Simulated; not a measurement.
# Hf32LiO64 (charge +1): single-point calculation (part 1 of 2)

Hf32LiO64 (defect cell, 97 atoms in the cell, total charge +1), computed with DFT, HSE06, PAW, plane waves (unnamed code).

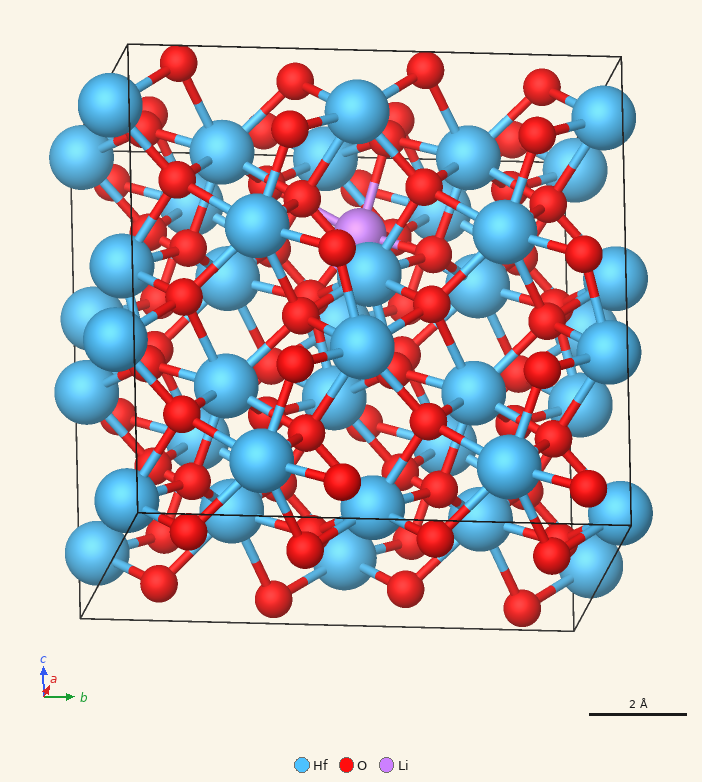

*The structure as given in the input (ball-and-stick view of the cell of the calculation, seen at an oblique angle). An atom can appear more than once, as a periodic image.*

Key numbers

```csv
quantity,value
outcome,converged
electrons treated,1218
free energy,−539801.2056 eV
Fermi energy,16.190 eV
largest force (length of the vector),0.185 eV/Å
hardware,"1 × NVIDIA H100 80GB HBM3, 4 threads of AMD EPYC, 65 GiB of memory available, shared host"
wall time,1.8 min (CPU time 4 min)
peak memory,4.6 GiB
```

The cell is charged and computed with a neutralising background, so its energy and pressure depend on the cell and aren't those of a real crystal. Spin–orbit coupling is left out, which matters for Hf. The k-point mesh is coarse for a cell of this size, so the results may not be converged.

The input
```yaml
crystal:
  lattice:
    - [10.192033, 0.000000, -0.028122]
    - [0.000000, 10.353053, 0.000000]
    - [-1.730651, 0.000000, 10.398275]
  atoms:
    - { symbol: Hf, position: [0.137216, 0.020528, 0.109180] }
    - { symbol: Hf, position: [0.138137, 0.021866, 0.608797] }
    - { symbol: Hf, position: [0.134805, 0.521592, 0.113312] }
    - { symbol: Hf, position: [0.138015, 0.520284, 0.609746] }
    - { symbol: Hf, position: [0.637842, 0.022371, 0.108454] }
    - { symbol: Hf, position: [0.639192, 0.022330, 0.608690] }
    - { symbol: Hf, position: [0.637891, 0.520661, 0.106933] }
    - { symbol: Hf, position: [0.649929, 0.521777, 0.601900] }
    - { symbol: Hf, position: [0.359434, 0.268300, 0.155634] }
    - { symbol: Hf, position: [0.359348, 0.269826, 0.651767] }
    - { symbol: Hf, position: [0.361372, 0.771798, 0.151472] }
    - { symbol: Hf, position: [0.360531, 0.776275, 0.649595] }
    - { symbol: Hf, position: [0.860673, 0.270404, 0.149865] }
    - { symbol: Hf, position: [0.862118, 0.270963, 0.650895] }
    - { symbol: Hf, position: [0.860054, 0.771916, 0.150257] }
    - { symbol: Hf, position: [0.863294, 0.772917, 0.650753] }
    - { symbol: Hf, position: [0.362219, 0.480395, 0.402224] }
    - { symbol: Hf, position: [0.350947, 0.474214, 0.914943] }
    - { symbol: Hf, position: [0.361995, 0.978991, 0.400547] }
    - { symbol: Hf, position: [0.361355, 0.978598, 0.901749] }
    - { symbol: Hf, position: [0.863452, 0.478756, 0.397426] }
    - { symbol: Hf, position: [0.861231, 0.478721, 0.899852] }
    - { symbol: Hf, position: [0.861069, 0.978994, 0.400411] }
    - { symbol: Hf, position: [0.860104, 0.978555, 0.900603] }
    - { symbol: Hf, position: [0.138285, 0.228783, 0.360004] }
    - { symbol: Hf, position: [0.136443, 0.226370, 0.860014] }
    - { symbol: Hf, position: [0.138311, 0.729733, 0.359852] }
    - { symbol: Hf, position: [0.138395, 0.728116, 0.859212] }
    - { symbol: Hf, position: [0.638432, 0.228561, 0.358531] }
    - { symbol: Hf, position: [0.636781, 0.230211, 0.857815] }
    - { symbol: Hf, position: [0.639235, 0.729990, 0.356520] }
    - { symbol: Hf, position: [0.639006, 0.729222, 0.858763] }
    - { symbol: O, position: [0.036155, 0.169471, 0.174987] }
    - { symbol: O, position: [0.035394, 0.168667, 0.675714] }
    - { symbol: O, position: [0.034617, 0.670281, 0.175855] }
    - { symbol: O, position: [0.039145, 0.669966, 0.675531] }
    - { symbol: O, position: [0.534258, 0.167890, 0.177009] }
    - { symbol: O, position: [0.533957, 0.169852, 0.674842] }
    - { symbol: O, position: [0.535128, 0.668519, 0.172945] }
    - { symbol: O, position: [0.536359, 0.666423, 0.674016] }
    - { symbol: O, position: [0.463459, 0.340519, 0.831390] }
    - { symbol: O, position: [0.464338, 0.918517, 0.083885] }
    - { symbol: O, position: [0.465236, 0.919083, 0.583898] }
    - { symbol: O, position: [0.960969, 0.420822, 0.085879] }
    - { symbol: O, position: [0.963199, 0.420016, 0.584671] }
    - { symbol: O, position: [0.962691, 0.919281, 0.084683] }
    - { symbol: O, position: [0.964378, 0.919939, 0.584852] }
    - { symbol: O, position: [0.463781, 0.330532, 0.338406] }
    - { symbol: O, position: [0.466059, 0.424328, 0.589447] }
    - { symbol: O, position: [0.464681, 0.831541, 0.333850] }
    - { symbol: O, position: [0.465603, 0.832883, 0.832964] }
    - { symbol: O, position: [0.964110, 0.330174, 0.334467] }
    - { symbol: O, position: [0.962813, 0.329589, 0.835833] }
    - { symbol: O, position: [0.963245, 0.830954, 0.334965] }
    - { symbol: O, position: [0.964952, 0.830114, 0.835535] }
    - { symbol: O, position: [0.035434, 0.081295, 0.425510] }
    - { symbol: O, position: [0.035008, 0.078792, 0.924782] }
    - { symbol: O, position: [0.038175, 0.579456, 0.424513] }
    - { symbol: O, position: [0.036887, 0.579284, 0.925306] }
    - { symbol: O, position: [0.536045, 0.081283, 0.425509] }
    - { symbol: O, position: [0.533285, 0.085117, 0.925883] }
    - { symbol: O, position: [0.538304, 0.581196, 0.423606] }
    - { symbol: O, position: [0.530781, 0.578664, 0.920071] }
    - { symbol: O, position: [0.223120, 0.380188, 0.248875] }
    - { symbol: O, position: [0.220771, 0.378113, 0.749406] }
    - { symbol: O, position: [0.223407, 0.879407, 0.245344] }
    - { symbol: O, position: [0.223800, 0.878494, 0.745038] }
    - { symbol: O, position: [0.723078, 0.379013, 0.243129] }
    - { symbol: O, position: [0.723513, 0.380497, 0.742791] }
    - { symbol: O, position: [0.723033, 0.879509, 0.244147] }
    - { symbol: O, position: [0.724155, 0.878722, 0.744633] }
    - { symbol: O, position: [0.275786, 0.127742, 0.015662] }
    - { symbol: O, position: [0.276204, 0.128824, 0.515049] }
    - { symbol: O, position: [0.274182, 0.627503, 0.017734] }
    - { symbol: O, position: [0.277465, 0.630183, 0.517005] }
    - { symbol: O, position: [0.775357, 0.129367, 0.013670] }
    - { symbol: O, position: [0.776262, 0.130193, 0.514610] }
    - { symbol: O, position: [0.773974, 0.629662, 0.012265] }
    - { symbol: O, position: [0.781143, 0.631707, 0.511343] }
    - { symbol: O, position: [0.275674, 0.120823, 0.265979] }
    - { symbol: O, position: [0.276389, 0.121271, 0.765107] }
    - { symbol: O, position: [0.276036, 0.621632, 0.266773] }
    - { symbol: O, position: [0.283937, 0.615771, 0.765878] }
    - { symbol: O, position: [0.776053, 0.120928, 0.264149] }
    - { symbol: O, position: [0.774707, 0.121597, 0.764630] }
    - { symbol: O, position: [0.776037, 0.620386, 0.262106] }
    - { symbol: O, position: [0.777676, 0.621329, 0.761990] }
    - { symbol: O, position: [0.225723, 0.370773, 0.498250] }
    - { symbol: O, position: [0.218198, 0.366345, 0.001864] }
    - { symbol: O, position: [0.223661, 0.872030, 0.495221] }
    - { symbol: O, position: [0.223666, 0.869379, 0.995105] }
    - { symbol: O, position: [0.725029, 0.372112, 0.492843] }
    - { symbol: O, position: [0.722347, 0.371277, 0.993229] }
    - { symbol: O, position: [0.723536, 0.871514, 0.494933] }
    - { symbol: O, position: [0.722150, 0.871365, 0.994304] }
    - { symbol: O, position: [0.463076, 0.416460, 0.088125] }
    - { symbol: Li, position: [0.454934, 0.528392, 0.731059] }
  symmetry: { detect: false }
kpoints:
  mp_grid: { grid: [1, 1, 1], shift: [0.25, 0.25, 0.25] }
hamiltonian:
  xc: hse06
total_charge: 1
scf:
  occupations: { method: fermi_dirac, width: 0.01 }
output:
  forces: true
  eigenvalues: true
  populations: true
  charged_corrections: { epsilon: 18 }
  eigenstates: { kpoints: [[0.25, 0.25, 0.25]], e_range: [-6.0, 6.0], localisation: true }
```

Run as:
```bash
dft run in.yaml --threads 4 --pin off --max-ram 61750MiB --runs-dir r --events-out ev --progress --plain --backend cuda --devices 0, --max-vram 37GiB
```

The program's output
```
Pseudopotentials: kind: paw
Functional definition: HSE06
  parameter a = 0.25
  parameter omega = 0.11/bohr
  exchange = pbe_x - a*pbe_x_sr(omega) + a*exact_x_sr(omega)
  correlation = pbe_c
Crystal: 97 atoms, lattice volume = 1096.708 Å³
Basis set: ecut = 420 eV, 21483 PW (Γ), exchange–correlation on 144×144×144 points (8 copies of the dense FFT grid, shifted against one another)
Bands: 731, of which v1, the nominal top of the filled ones, is band 609 counted from 1 (608 counted from 0)
Symmetry: 1 space group operations
k-points: 1
Non-local potential: Hf, projectors of the file, l = 0: 3, l = 1: 2, l = 2: 2, l = 3: 3
Non-local potential: O, projectors of the file, l = 0: 2, l = 1: 2, l = 2: 1
Non-local potential: Li, projectors of the file, l = 0: 3, l = 1: 2, l = 2: 1
PAW form: soft (Blöchl's): semilocal exchange-correlation on the pseudo side does not see the compensation charge
PAW frozen core: Hf, regenerated for the run's functional, and the local potential with it (the file was generated under x = pbe(κ = 0.804, μ = 0.2195149727645171), c = pbe(β = 0.06672455060314922))
PAW frozen core: O, regenerated for the run's functional, and the local potential with it (the file was generated under x = pbe(κ = 0.804, μ = 0.2195149727645171), c = pbe(β = 0.06672455060314922))
PAW one-centre angular grid: Hf, 590 points (default); XC on 64 Gauss nodes
PAW one-centre angular grid: O, 110 points (default); XC on 96 Gauss nodes
PAW one-centre angular grid: Li, 110 points (default); XC on 96 Gauss nodes
Initial density: superposition of atomic densities (neutral atoms scaled as one to the charged cell's electrons: chi_scale 0, normalization atom), corrected by the library's trained network
Initial wavefunctions: pseudopotential atomic-orbital guess
Functional: x = pbe(κ = 0.804, μ = 0.2195149727645171), c = pbe(β = 0.06672455060314922), warm-up for x = pbe(κ = 0.804, μ = 0.2195149727645171) + 0.25 (exact − pbe) at short range (hse, ω = 0.20786987370883472 Å⁻¹), c = pbe(β = 0.06672455060314922); HSE06 as pw.x's `hse` composes it (authors' and Libxc's form: `xc: wpbeh`)
SCF iter   1: F=—  HF=-539794.884531 eV  |F-HF|=—  |Δ(HF+E_count)|=         —  Δρ=5.80e-3  dr2=3.11e-1  ethr=1.77e-3  ⟨swp⟩=7.0  Hψ=2880  notcnv=0
preconditioner: auto → none  [insulator: Δε(μ)=4.343 eV  Ē_g=18.204 eV  σ=0.010 eV  W_gap=1.00  n_scr=410 (ndim 8)  ℏωp=38.1 eV  f_vac=0.071  D(μ)=0.00/eV (n_scr^D=0)]
SCF iter   2: F=—  HF=-539794.844117 eV  |F-HF|=—  |Δ(HF+E_count)|=   4.04e-2  Δρ=3.16e-3  dr2=9.79e-2  ethr=2.55e-5  ⟨swp⟩=9.0  Hψ=2481  notcnv=0  defer=3
SCF iter   3: F=—  HF=-539794.817408 eV  |F-HF|=—  |Δ(HF+E_count)|=   2.67e-2  Δρ=1.22e-3  dr2=1.14e-2  ethr=8.04e-6  ⟨swp⟩=8.0  Hψ=2201  notcnv=0  defer=4
SCF iter   4: F=—  HF=-539794.818641 eV  |F-HF|=—  |Δ(HF+E_count)|=   1.23e-3  Δρ=5.90e-4  dr2=3.01e-3  ethr=9.33e-7  ⟨swp⟩=9.0  Hψ=2003  notcnv=0  defer=7
iter 5 solved again at ethr=1.93e-8 eV; its pass at ethr=2.47e-7 eV (dr2=2.35e-4 eV) is discarded
SCF iter   5: F=-539794.819493 eV  HF=-539794.818973 eV  |F-HF|=5.20e-4  |Δ(HF+E_count)|=   3.32e-4  Δρ=2.41e-4  dr2=2.38e-4  ethr=1.93e-8  ⟨swp⟩=5.0  Hψ=3319  notcnv=0  defer=5
SCF 1 stopped early in 5 iterations: F = -539794.819493 eV  dr2 = 2.38e-4
  greatest PAW one-centre occupation: 1.000 electrons in one spin orbital (limit 2), on the Li atom at site 96 (counted from 0), in its partial waves of l = 0
Initial density: handed on by an earlier stage of this run
Initial wavefunctions: those handed on with the density
Functional: x = pbe(κ = 0.804, μ = 0.2195149727645171) + 0.25 (exact − pbe) at short range (hse, ω = 0.20786987370883472 Å⁻¹), c = pbe(β = 0.06672455060314922); HSE06 as pw.x's `hse` composes it (authors' and Libxc's form: `xc: wpbeh`)
Exchange kernel: α = 0.2500, screened, ω = 0.2079 Å⁻¹, Wigner–Seitz truncation, v(0) = 921.5191 eV·Å³, q-mesh 1×1×1, nearest image of the exchange supercell L = 10.19 Å, pair-density grid 50×50×50, without the augmentation charges, whose exchange is taken in its separable form (sized by the pseudopotential files, 72×72×72 at the most)
Frozen-core exchange: fock
SCF iter   1: F=—  HF=-539802.464454 eV  |F-HF|=—  |Δ(HF+E_count)|=         —  Δρ=1.10e-2  dr2=1.46e0  ethr=1.95e-7  ⟨swp⟩=7.0  Hψ=3947  notcnv=0
preconditioner: auto → none  [insulator: Δε(μ)=6.168 eV  Ē_g=21.619 eV  σ=0.010 eV  W_gap=1.00  n_scr=410 (ndim 8)  ℏωp=38.1 eV  f_vac=0.074  D(μ)=0.00/eV (n_scr^D=0)]
SCF iter   2: F=—  HF=-539800.759565 eV  |F-HF|=—  |Δ(HF+E_count)|=    1.70e0  Δρ=7.60e-3  dr2=4.00e-1  ethr=1.95e-7  ⟨swp⟩=6.0  Hψ=3646  notcnv=0
SCF iter   3: F=—  HF=-539800.657038 eV  |F-HF|=—  |Δ(HF+E_count)|=   1.03e-1  Δρ=2.27e-3  dr2=9.44e-2  ethr=1.95e-7  ⟨swp⟩=5.0  Hψ=3145  notcnv=0
SCF iter   4: F=—  HF=-539801.249342 eV  |F-HF|=—  |Δ(HF+E_count)|=   5.92e-1  Δρ=1.73e-3  dr2=3.57e-2  ethr=1.95e-7  ⟨swp⟩=5.0  Hψ=3115  notcnv=0
SCF iter   5: F=—  HF=-539801.229798 eV  |F-HF|=—  |Δ(HF+E_count)|=   1.95e-2  Δρ=7.58e-4  dr2=7.13e-3  ethr=1.95e-7  ⟨swp⟩=5.0  Hψ=2853  notcnv=0
SCF iter   6: F=—  HF=-539801.228165 eV  |F-HF|=—  |Δ(HF+E_count)|=   1.63e-3  Δρ=1.89e-4  dr2=8.29e-4  ethr=1.95e-7  ⟨swp⟩=4.0  Hψ=1987  notcnv=0
SCF iter   7: F=—  HF=-539801.234937 eV  |F-HF|=—  |Δ(HF+E_count)|=   6.77e-3  Δρ=2.35e-4  dr2=6.79e-4  ethr=1.38e-8  ⟨swp⟩=5.0  Hψ=2678  notcnv=0
SCF iter   8: F=-539801.234667 eV  HF=-539801.234739 eV  |F-HF|=7.18e-5  |Δ(HF+E_count)|=   1.98e-4  Δρ=6.00e-5  dr2=8.56e-5  ethr=1.38e-8  ⟨swp⟩=4.0  Hψ=1829  notcnv=0
SCF 2 stopped early in 8 iterations: F = -539801.234667 eV  dr2 = 8.56e-5
  Residual-converged pass: ⟨swp⟩=4.0  Hψ=2176  notcnv=0  max |occ|·‖R‖ = 5.2e-6 eV (tolerance 6.7e-6 eV)  dr2=8.81e-5  dr2_onsite=2.93e-6  max |Δocc| = 0.0e0
  greatest PAW one-centre occupation: 1.003 electrons in one spin orbital (limit 2), on the Hf atom at site 8 (counted from 0), in its partial waves of l = 0
hybrid outer 1: dexx = +6.090e-1 eV, tail = 1.62e-2 eV
SCF iter   1: F=—  HF=-539801.205503 eV  |F-HF|=—  |Δ(HF+E_count)|=         —  Δρ=1.40e-4  dr2=1.27e-4  ethr=6.66e-6  ⟨swp⟩=6.0  Hψ=1482  notcnv=0
preconditioner: auto → none  [insulator: Δε(μ)=5.987 eV  Ē_g=21.369 eV  σ=0.010 eV  W_gap=1.00  n_scr=410 (ndim 8)  ℏωp=38.1 eV  f_vac=0.080  D(μ)=0.00/eV (n_scr^D=0)]
SCF iter   2: F=—  HF=-539801.205642 eV  |F-HF|=—  |Δ(HF+E_count)|=   1.39e-4  Δρ=6.30e-5  dr2=2.82e-5  ethr=9.66e-9  ⟨swp⟩=5.0  Hψ=2502  notcnv=0
SCF iter   3: F=—  HF=-539801.205640 eV  |F-HF|=—  |Δ(HF+E_count)|=   2.07e-6  Δρ=2.80e-5  dr2=3.69e-6  ethr=1.96e-9  ⟨swp⟩=4.0  Hψ=1578  notcnv=0
SCF iter   4: F=—  HF=-539801.205651 eV  |F-HF|=—  |Δ(HF+E_count)|=   1.11e-5  Δρ=1.86e-5  dr2=1.53e-6  ethr=2.34e-10  ⟨swp⟩=6.0  Hψ=2380  notcnv=0  defer=11
SCF iter   5: F=-539801.205650 eV  HF=-539801.205650 eV  |F-HF|=1.40e-9  |Δ(HF+E_count)|=   2.93e-7  Δρ=6.70e-6  dr2=1.53e-7  ethr=1.23e-10  ⟨swp⟩=7.0  Hψ=1627  notcnv=0  defer=1
SCF 3 stopped early in 5 iterations: F = -539801.205650 eV  dr2 = 1.53e-7
  Residual-converged pass: ⟨swp⟩=2.0  Hψ=2290  notcnv=0  max |occ|·‖R‖ = 6.6e-6 eV (tolerance 6.7e-6 eV)  dr2=1.56e-7  dr2_onsite=3.85e-8  max |Δocc| = 0.0e0
hybrid outer 2: dexx = +6.847e-5 eV, tail = 2.17e-6 eV, Δε = 8.87e-3 eV (about 2.53e-4 eV left of the loop's levels), ΔF = 6.37e-3 eV/Å (tail 3.00e-3)
SCF iter   1: F=—  HF=-539801.205644 eV  |F-HF|=—  |Δ(HF+E_count)|=         —  Δρ=5.44e-6  dr2=2.25e-7  ethr=8.91e-10  ⟨swp⟩=19.0  Hψ=2028  notcnv=0
preconditioner: auto → none  [insulator: Δε(μ)=5.988 eV  Ē_g=21.371 eV  σ=0.010 eV  W_gap=1.00  n_scr=410 (ndim 8)  ℏωp=38.1 eV  f_vac=0.080  D(μ)=0.00/eV (n_scr^D=0)]
SCF iter   2: F=—  HF=-539801.205643 eV  |F-HF|=—  |Δ(HF+E_count)|=   7.64e-8  Δρ=1.12e-6  dr2=1.21e-8  ethr=2.00e-11 (applied; sched 1.74e-11)  ⟨swp⟩=4.0  Hψ=1807  notcnv=0
SCF iter   3: F=—  HF=-539801.205644 eV  |F-HF|=—  |Δ(HF+E_count)|=   4.13e-8  Δρ=8.49e-7  dr2=5.72e-9  ethr=8.08e-12 (applied; sched 1.00e-12)  ⟨swp⟩=11.0  Hψ=1448  notcnv=0
SCF iter   4: F=-539801.205644 eV  HF=-539801.205644 eV  |F-HF|=1.16e-10  |Δ(HF+E_count)|=   1.40e-9  Δρ=1.84e-7  dr2=2.68e-10  ethr=8.09e-12 (applied; sched 1.00e-12)  ⟨swp⟩=3.0  Hψ=1344  notcnv=0
SCF 4 converged in 4 iterations: F = -539801.205644 eV  dr2 = 2.68e-10
  Residual-converged pass: ⟨swp⟩=3.0  Hψ=1579  notcnv=0  max |occ|·‖R‖ = 1.5e-6 eV (tolerance 1.7e-6 eV)  dr2=2.66e-10  dr2_onsite=1.23e-10  max |Δocc| = 0.0e0
```

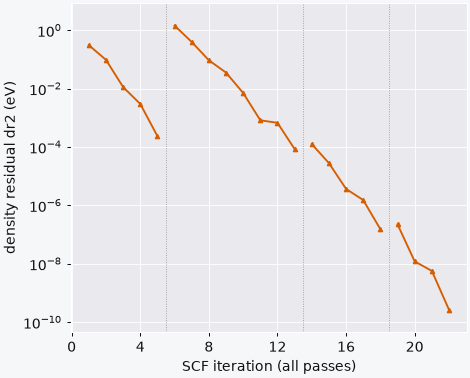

*Convergence of the self-consistent field: density residual dr2 against the SCF iteration. The run starts with a semilocal functional; after that each stretch between dotted lines is one SCF of the hybrid functional between two exact rebuilds of the exchange operator by the outer loop. Early passes are stopped at a loose threshold.*

The passes take 5, 8, 5 and 4 iterations.
